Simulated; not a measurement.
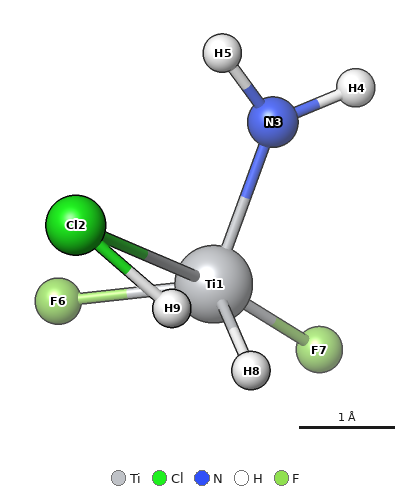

The structure as given in the input (ball-and-stick view, seen at a tilt; atoms are numbered from 1 in the order of the input). Sticks mark near contacts.

# Molecular dynamics, with input and output: TiNH4ClF2 (part 1 of 3)

The run: molecular dynamics of TiNH4ClF2. Method and program: RKS r2SCANh/def2-SVP.

It belongs to a series of runs on one base structure; here: dynamics from the highest image of the converged band. Figures and captions count atoms from 1; the log counts them from 0 in places.

### Input
```yaml
crystal:
  periodic: [false, false, false]
  atoms:
    - { symbol: Ti, position_ang: [-0.368421, 0.00372, -0.434265] }
    - { symbol: Cl, position_ang: [0.017126, 1.10043, 2.302499] }
    - { symbol: "N", position_ang: [1.441897, -0.261169, -0.269957] }
    - { symbol: H, position_ang: [1.970922, -0.951183, -0.799388] }
    - { symbol: H, position_ang: [2.05225, 0.329739, 0.290716] }
    - { symbol: F, position_ang: [-0.92424, 1.631846, -0.704876] }
    - { symbol: F, position_ang: [-0.83995, -1.02134, -1.745843] }
    - { symbol: H, position_ang: [-1.112046, -0.823116, 0.910506] }
    - { symbol: H, position_ang: [-0.627638, -0.008927, 1.80321] }
basis:
  gaussian: { orbitals: def2-SVP }
hamiltonian:
  xc: r2scanh
md:
  timestep: 0.5
  n_steps: 200
  ensemble: nve
  temperature: 100.0
  initial_velocities: maxwell_boltzmann
  seed: 8804
```

Run as:
```bash
dft run input.yaml --threads 4 --pin off --max-ram 5120MiB --backend cpu --events-out ev --progress --plain --runs-dir out
```

### What the program printed
```
Engine: dft, x86_64-unknown-linux-gnu
Functional definition: r2SCANh
  parameter a = 0.1
  parameter k0 = 0.174
  parameter k1 = 0.065
  parameter a1 = 4.9479
  exchange = (1 - a)*r2scan_x(k0 = k0, k1 = k1, a1 = a1) + a*exact_x
  correlation = r2scan_c
1234 factors; integrals over basis functions are off by at most 4.3e-4 eV
mean field evaluation 1: about -42603.0962 eV, gradient 7.5e1 eV
mean field evaluation 2: about -42376.3461 eV, gradient 3.7e2 eV
mean field evaluation 4: about -42612.5251 eV, gradient 2.6e1 eV
mean field evaluation 8: about -42613.8455 eV, gradient 2.7e-1 eV
mean field evaluation 16: about -42613.8647 eV, gradient 6.6e-5 eV
mean field -42613.86467770 eV, -1566.0306421904 hartree, gradient 2.0e-5 eV, S^2 0.000000; 0 other end points of the search recorded, 0 dependent functions left out
the calculation of the forces begins
reference -42613.86471728 eV, -1566.0306436450 hartree; 34, 34 occupied and 77, 77 virtual orbitals, 1234 factors
md step     0: t =     0.00 fs  T =   100.0 K  F+E_penalty+E_count = -42613.86467770 eV  E_kin = 0.090482 eV  conserved = -42613.77419570 eV  (30 SCF iters)
these checks for a lower state are left out or cut short: starts, cluster_reference, orbital_swaps, neighbouring_geometries, increment
1234 factors; integrals over basis functions are off by at most 4.2e-4 eV
mean field -42613.86335130 eV, -1566.0305934464 hartree, gradient 1.9e-5 eV, S^2 0.000000; 0 other end points of the search recorded, 0 dependent functions left out
the calculation of the forces begins
reference -42613.86339091 eV, -1566.0305949017 hartree; 34, 34 occupied and 77, 77 virtual orbitals, 1234 factors
md step     1: t =     0.50 fs  T =    98.5 K  F+E_penalty+E_count = -42613.86335130 eV  E_kin = 0.089152 eV  conserved = -42613.77419979 eV  (33 SCF iters)
[... from here on the SCF iterations and repeated set-up lines of each step are left out, up to the last step ...]
md step     2: t =     1.00 fs  T =    94.3 K  F+E_penalty+E_count = -42613.85954240 eV  E_kin = 0.085354 eV  conserved = -42613.77418822 eV  (34 SCF iters)
md step     3: t =     1.50 fs  T =    87.7 K  F+E_penalty+E_count = -42613.85347666 eV  E_kin = 0.079316 eV  conserved = -42613.77416102 eV  (34 SCF iters)
md step     4: t =     2.00 fs  T =    79.0 K  F+E_penalty+E_count = -42613.84563100 eV  E_kin = 0.071511 eV  conserved = -42613.77411958 eV  (34 SCF iters)
md step     5: t =     2.50 fs  T =    69.2 K  F+E_penalty+E_count = -42613.83670026 eV  E_kin = 0.062632 eV  conserved = -42613.77406799 eV  (28 SCF iters)
md step     6: t =     3.00 fs  T =    59.1 K  F+E_penalty+E_count = -42613.82752899 eV  E_kin = 0.053517 eV  conserved = -42613.77401238 eV  (27 SCF iters)
md step     7: t =     3.50 fs  T =    49.8 K  F+E_penalty+E_count = -42613.81901658 eV  E_kin = 0.045057 eV  conserved = -42613.77395945 eV  (27 SCF iters)
md step     8: t =     4.00 fs  T =    42.1 K  F+E_penalty+E_count = -42613.81200838 eV  E_kin = 0.038092 eV  conserved = -42613.77391656 eV  (27 SCF iters)
md step     9: t =     4.50 fs  T =    36.8 K  F+E_penalty+E_count = -42613.80718417 eV  E_kin = 0.033294 eV  conserved = -42613.77388997 eV  (27 SCF iters)
md step    10: t =     5.00 fs  T =    34.4 K  F+E_penalty+E_count = -42613.80496437 eV  E_kin = 0.031081 eV  conserved = -42613.77388365 eV  (27 SCF iters)
md step    11: t =     5.50 fs  T =    34.9 K  F+E_penalty+E_count = -42613.80545134 eV  E_kin = 0.031553 eV  conserved = -42613.77389792 eV  (28 SCF iters)
md step    12: t =     6.00 fs  T =    38.1 K  F+E_penalty+E_count = -42613.80842062 eV  E_kin = 0.034490 eV  conserved = -42613.77393025 eV  (27 SCF iters)
md step    13: t =     6.50 fs  T =    43.5 K  F+E_penalty+E_count = -42613.81336118 eV  E_kin = 0.039386 eV  conserved = -42613.77397524 eV  (27 SCF iters)
md step    14: t =     7.00 fs  T =    50.3 K  F+E_penalty+E_count = -42613.81955807 eV  E_kin = 0.045532 eV  conserved = -42613.77402568 eV  (27 SCF iters)
md step    15: t =     7.50 fs  T =    57.6 K  F+E_penalty+E_count = -42613.82620074 eV  E_kin = 0.052126 eV  conserved = -42613.77407467 eV  (27 SCF iters)
md step    16: t =     8.00 fs  T =    64.5 K  F+E_penalty+E_count = -42613.83249456 eV  E_kin = 0.058379 eV  conserved = -42613.77411575 eV  (27 SCF iters)
md step    17: t =     8.50 fs  T =    70.3 K  F+E_penalty+E_count = -42613.83776122 eV  E_kin = 0.063617 eV  conserved = -42613.77414443 eV  (28 SCF iters)
md step    18: t =     9.00 fs  T =    74.4 K  F+E_penalty+E_count = -42613.84151122 eV  E_kin = 0.067353 eV  conserved = -42613.77415844 eV  (27 SCF iters)
md step    19: t =     9.50 fs  T =    76.6 K  F+E_penalty+E_count = -42613.84348178 eV  E_kin = 0.069323 eV  conserved = -42613.77415898 eV  (27 SCF iters)
md step    20: t =    10.00 fs  T =    76.8 K  F+E_penalty+E_count = -42613.84363171 eV  E_kin = 0.069485 eV  conserved = -42613.77414708 eV  (30 SCF iters)
md step    21: t =    10.50 fs  T =    75.1 K  F+E_penalty+E_count = -42613.84210985 eV  E_kin = 0.067982 eV  conserved = -42613.77412817 eV  (27 SCF iters)
md step    22: t =    11.00 fs  T =    71.9 K  F+E_penalty+E_count = -42613.83918907 eV  E_kin = 0.065084 eV  conserved = -42613.77410498 eV  (27 SCF iters)
md step    23: t =    11.50 fs  T =    67.6 K  F+E_penalty+E_count = -42613.83520556 eV  E_kin = 0.061124 eV  conserved = -42613.77408188 eV  (27 SCF iters)
md step    24: t =    12.00 fs  T =    62.4 K  F+E_penalty+E_count = -42613.83050065 eV  E_kin = 0.056440 eV  conserved = -42613.77406079 eV  (27 SCF iters)
md step    25: t =    12.50 fs  T =    56.8 K  F+E_penalty+E_count = -42613.82539073 eV  E_kin = 0.051349 eV  conserved = -42613.77404201 eV  (27 SCF iters)
md step    26: t =    13.00 fs  T =    51.0 K  F+E_penalty+E_count = -42613.82016142 eV  E_kin = 0.046137 eV  conserved = -42613.77402472 eV  (27 SCF iters)
md step    27: t =    13.50 fs  T =    45.4 K  F+E_penalty+E_count = -42613.81507920 eV  E_kin = 0.041071 eV  conserved = -42613.77400800 eV  (27 SCF iters)
md step    28: t =    14.00 fs  T =    40.2 K  F+E_penalty+E_count = -42613.81040570 eV  E_kin = 0.036414 eV  conserved = -42613.77399127 eV  (28 SCF iters)
md step    29: t =    14.50 fs  T =    35.8 K  F+E_penalty+E_count = -42613.80640316 eV  E_kin = 0.032428 eV  conserved = -42613.77397530 eV  (28 SCF iters)
md step    30: t =    15.00 fs  T =    32.4 K  F+E_penalty+E_count = -42613.80332292 eV  E_kin = 0.029361 eV  conserved = -42613.77396164 eV  (27 SCF iters)
md step    31: t =    15.50 fs  T =    30.3 K  F+E_penalty+E_count = -42613.80138054 eV  E_kin = 0.027428 eV  conserved = -42613.77395212 eV  (27 SCF iters)
md step    32: t =    16.00 fs  T =    29.6 K  F+E_penalty+E_count = -42613.80072665 eV  E_kin = 0.026779 eV  conserved = -42613.77394805 eV  (27 SCF iters)
md step    33: t =    16.50 fs  T =    30.4 K  F+E_penalty+E_count = -42613.80142535 eV  E_kin = 0.027475 eV  conserved = -42613.77394992 eV  (27 SCF iters)
md step    34: t =    17.00 fs  T =    32.6 K  F+E_penalty+E_count = -42613.80344763 eV  E_kin = 0.029491 eV  conserved = -42613.77395697 eV  (27 SCF iters)
md step    35: t =    17.50 fs  T =    36.2 K  F+E_penalty+E_count = -42613.80668272 eV  E_kin = 0.032715 eV  conserved = -42613.77396776 eV  (27 SCF iters)
md step    36: t =    18.00 fs  T =    40.9 K  F+E_penalty+E_count = -42613.81096019 eV  E_kin = 0.036979 eV  conserved = -42613.77398088 eV  (28 SCF iters)
md step    37: t =    18.50 fs  T =    46.5 K  F+E_penalty+E_count = -42613.81607236 eV  E_kin = 0.042077 eV  conserved = -42613.77399562 eV  (28 SCF iters)
md step    38: t =    19.00 fs  T =    52.8 K  F+E_penalty+E_count = -42613.82178610 eV  E_kin = 0.047774 eV  conserved = -42613.77401232 eV  (27 SCF iters)
md step    39: t =    19.50 fs  T =    59.5 K  F+E_penalty+E_count = -42613.82783818 eV  E_kin = 0.053806 eV  conserved = -42613.77403203 eV  (27 SCF iters)
md step    40: t =    20.00 fs  T =    66.2 K  F+E_penalty+E_count = -42613.83391870 eV  E_kin = 0.059862 eV  conserved = -42613.77405637 eV  (28 SCF iters)
md step    41: t =    20.50 fs  T =    72.5 K  F+E_penalty+E_count = -42613.83965174 eV  E_kin = 0.065566 eV  conserved = -42613.77408550 eV  (27 SCF iters)
md step    42: t =    21.00 fs  T =    77.9 K  F+E_penalty+E_count = -42613.84459296 eV  E_kin = 0.070475 eV  conserved = -42613.77411791 eV  (30 SCF iters)
md step    43: t =    21.50 fs  T =    81.9 K  F+E_penalty+E_count = -42613.84825454 eV  E_kin = 0.074105 eV  conserved = -42613.77415001 eV  (27 SCF iters)
md step    44: t =    22.00 fs  T =    84.0 K  F+E_penalty+E_count = -42613.85016224 eV  E_kin = 0.075986 eV  conserved = -42613.77417662 eV  (27 SCF iters)
md step    45: t =    22.50 fs  T =    83.7 K  F+E_penalty+E_count = -42613.84993492 eV  E_kin = 0.075744 eV  conserved = -42613.77419132 eV  (27 SCF iters)
md step    46: t =    23.00 fs  T =    80.9 K  F+E_penalty+E_count = -42613.84737397 eV  E_kin = 0.073183 eV  conserved = -42613.77419120 eV  (28 SCF iters)
md step    47: t =    23.50 fs  T =    75.5 K  F+E_penalty+E_count = -42613.84252629 eV  E_kin = 0.068354 eV  conserved = -42613.77417240 eV  (27 SCF iters)
md step    48: t =    24.00 fs  T =    68.1 K  F+E_penalty+E_count = -42613.83572359 eV  E_kin = 0.061587 eV  conserved = -42613.77413699 eV  (28 SCF iters)
md step    49: t =    24.50 fs  T =    59.1 K  F+E_penalty+E_count = -42613.82756408 eV  E_kin = 0.053476 eV  conserved = -42613.77408808 eV  (27 SCF iters)
md step    50: t =    25.00 fs  T =    49.5 K  F+E_penalty+E_count = -42613.81885429 eV  E_kin = 0.044823 eV  conserved = -42613.77403142 eV  (27 SCF iters)
md step    51: t =    25.50 fs  T =    40.4 K  F+E_penalty+E_count = -42613.81051188 eV  E_kin = 0.036537 eV  conserved = -42613.77397480 eV  (26 SCF iters)
md step    52: t =    26.00 fs  T =    32.6 K  F+E_penalty+E_count = -42613.80344524 eV  E_kin = 0.029519 eV  conserved = -42613.77392609 eV  (27 SCF iters)
md step    53: t =    26.50 fs  T =    27.1 K  F+E_penalty+E_count = -42613.79843099 eV  E_kin = 0.024539 eV  conserved = -42613.77389218 eV  (27 SCF iters)
md step    54: t =    27.00 fs  T =    24.5 K  F+E_penalty+E_count = -42613.79600798 eV  E_kin = 0.022130 eV  conserved = -42613.77387779 eV  (27 SCF iters)
md step    55: t =    27.50 fs  T =    24.9 K  F+E_penalty+E_count = -42613.79640495 eV  E_kin = 0.022520 eV  conserved = -42613.77388474 eV  (27 SCF iters)
md step    56: t =    28.00 fs  T =    28.3 K  F+E_penalty+E_count = -42613.79951302 eV  E_kin = 0.025601 eV  conserved = -42613.77391171 eV  (27 SCF iters)
md step    57: t =    28.50 fs  T =    34.2 K  F+E_penalty+E_count = -42613.80490558 eV  E_kin = 0.030951 eV  conserved = -42613.77395460 eV  (27 SCF iters)
md step    58: t =    29.00 fs  T =    41.9 K  F+E_penalty+E_count = -42613.81190061 eV  E_kin = 0.037893 eV  conserved = -42613.77400733 eV  (27 SCF iters)
md step    59: t =    29.50 fs  T =    50.4 K  F+E_penalty+E_count = -42613.81965413 eV  E_kin = 0.045591 eV  conserved = -42613.77406275 eV  (27 SCF iters)
md step    60: t =    30.00 fs  T =    58.7 K  F+E_penalty+E_count = -42613.82727065 eV  E_kin = 0.053157 eV  conserved = -42613.77411335 eV  (27 SCF iters)
md step    61: t =    30.50 fs  T =    66.1 K  F+E_penalty+E_count = -42613.83391760 eV  E_kin = 0.059764 eV  conserved = -42613.77415335 eV  (27 SCF iters)
md step    62: t =    31.00 fs  T =    71.6 K  F+E_penalty+E_count = -42613.83892522 eV  E_kin = 0.064747 eV  conserved = -42613.77417864 eV  (27 SCF iters)
md step    63: t =    31.50 fs  T =    74.8 K  F+E_penalty+E_count = -42613.84185937 eV  E_kin = 0.067674 eV  conserved = -42613.77418570 eV  (27 SCF iters)
md step    64: t =    32.00 fs  T =    75.6 K  F+E_penalty+E_count = -42613.84256233 eV  E_kin = 0.068386 eV  conserved = -42613.77417667 eV  (27 SCF iters)
md step    65: t =    32.50 fs  T =    74.0 K  F+E_penalty+E_count = -42613.84113945 eV  E_kin = 0.066986 eV  conserved = -42613.77415354 eV  (31 SCF iters)
md step    66: t =    33.00 fs  T =    70.5 K  F+E_penalty+E_count = -42613.83791571 eV  E_kin = 0.063794 eV  conserved = -42613.77412155 eV  (27 SCF iters)
md step    67: t =    33.50 fs  T =    65.5 K  F+E_penalty+E_count = -42613.83335871 eV  E_kin = 0.059272 eV  conserved = -42613.77408627 eV  (27 SCF iters)
md step    68: t =    34.00 fs  T =    59.6 K  F+E_penalty+E_count = -42613.82799482 eV  E_kin = 0.053942 eV  conserved = -42613.77405250 eV  (28 SCF iters)
md step    69: t =    34.50 fs  T =    53.4 K  F+E_penalty+E_count = -42613.82233444 eV  E_kin = 0.048311 eV  conserved = -42613.77402345 eV  (29 SCF iters)
md step    70: t =    35.00 fs  T =    47.3 K  F+E_penalty+E_count = -42613.81682014 eV  E_kin = 0.042820 eV  conserved = -42613.77400058 eV  (27 SCF iters)
md step    71: t =    35.50 fs  T =    41.8 K  F+E_penalty+E_count = -42613.81180241 eV  E_kin = 0.037819 eV  conserved = -42613.77398377 eV  (27 SCF iters)
md step    72: t =    36.00 fs  T =    37.1 K  F+E_penalty+E_count = -42613.80753950 eV  E_kin = 0.033567 eV  conserved = -42613.77397212 eV  (28 SCF iters)
md step    73: t =    36.50 fs  T =    33.4 K  F+E_penalty+E_count = -42613.80421026 eV  E_kin = 0.030246 eV  conserved = -42613.77396469 eV  (27 SCF iters)
md step    74: t =    37.00 fs  T =    30.9 K  F+E_penalty+E_count = -42613.80192731 eV  E_kin = 0.027966 eV  conserved = -42613.77396087 eV  (27 SCF iters)
md step    75: t =    37.50 fs  T =    29.6 K  F+E_penalty+E_count = -42613.80074247 eV  E_kin = 0.026781 eV  conserved = -42613.77396157 eV  (27 SCF iters)
md step    76: t =    38.00 fs  T =    29.5 K  F+E_penalty+E_count = -42613.80063909 eV  E_kin = 0.026671 eV  conserved = -42613.77396765 eV  (27 SCF iters)
md step    77: t =    38.50 fs  T =    30.4 K  F+E_penalty+E_count = -42613.80151971 eV  E_kin = 0.027541 eV  conserved = -42613.77397895 eV  (27 SCF iters)
md step    78: t =    39.00 fs  T =    32.3 K  F+E_penalty+E_count = -42613.80320100 eV  E_kin = 0.029206 eV  conserved = -42613.77399520 eV  (27 SCF iters)
md step    79: t =    39.50 fs  T =    34.7 K  F+E_penalty+E_count = -42613.80542160 eV  E_kin = 0.031407 eV  conserved = -42613.77401456 eV  (27 SCF iters)
md step    80: t =    40.00 fs  T =    37.4 K  F+E_penalty+E_count = -42613.80787157 eV  E_kin = 0.033837 eV  conserved = -42613.77403436 eV  (27 SCF iters)
md step    81: t =    40.50 fs  T =    40.0 K  F+E_penalty+E_count = -42613.81023626 eV  E_kin = 0.036185 eV  conserved = -42613.77405153 eV  (27 SCF iters)
md step    82: t =    41.00 fs  T =    42.2 K  F+E_penalty+E_count = -42613.81224378 eV  E_kin = 0.038180 eV  conserved = -42613.77406379 eV  (27 SCF iters)
md step    83: t =    41.50 fs  T =    43.8 K  F+E_penalty+E_count = -42613.81370129 eV  E_kin = 0.039631 eV  conserved = -42613.77407016 eV  (27 SCF iters)
md step    84: t =    42.00 fs  T =    44.7 K  F+E_penalty+E_count = -42613.81451095 eV  E_kin = 0.040440 eV  conserved = -42613.77407099 eV  (28 SCF iters)
md step    85: t =    42.50 fs  T =    44.9 K  F+E_penalty+E_count = -42613.81466477 eV  E_kin = 0.040597 eV  conserved = -42613.77406752 eV  (27 SCF iters)
md step    86: t =    43.00 fs  T =    44.4 K  F+E_penalty+E_count = -42613.81422561 eV  E_kin = 0.040165 eV  conserved = -42613.77406110 eV  (27 SCF iters)
md step    87: t =    43.50 fs  T =    43.4 K  F+E_penalty+E_count = -42613.81330573 eV  E_kin = 0.039253 eV  conserved = -42613.77405264 eV  (27 SCF iters)
md step    88: t =    44.00 fs  T =    42.0 K  F+E_penalty+E_count = -42613.81205236 eV  E_kin = 0.038010 eV  conserved = -42613.77404223 eV  (31 SCF iters)
md step    89: t =    44.50 fs  T =    40.5 K  F+E_penalty+E_count = -42613.81064434 eV  E_kin = 0.036615 eV  conserved = -42613.77402961 eV  (26 SCF iters)
```

Cost: the r2SCANh/def2-SVP dynamics run behind this (9 atoms in its input) took 16 min of wall time on 4 threads of Intel Xeon Platinum 8259CL (Skylake/Cascade Lake), with a peak memory of 0.37 GiB. The host was shared, so the time is rough. The program was a development build.
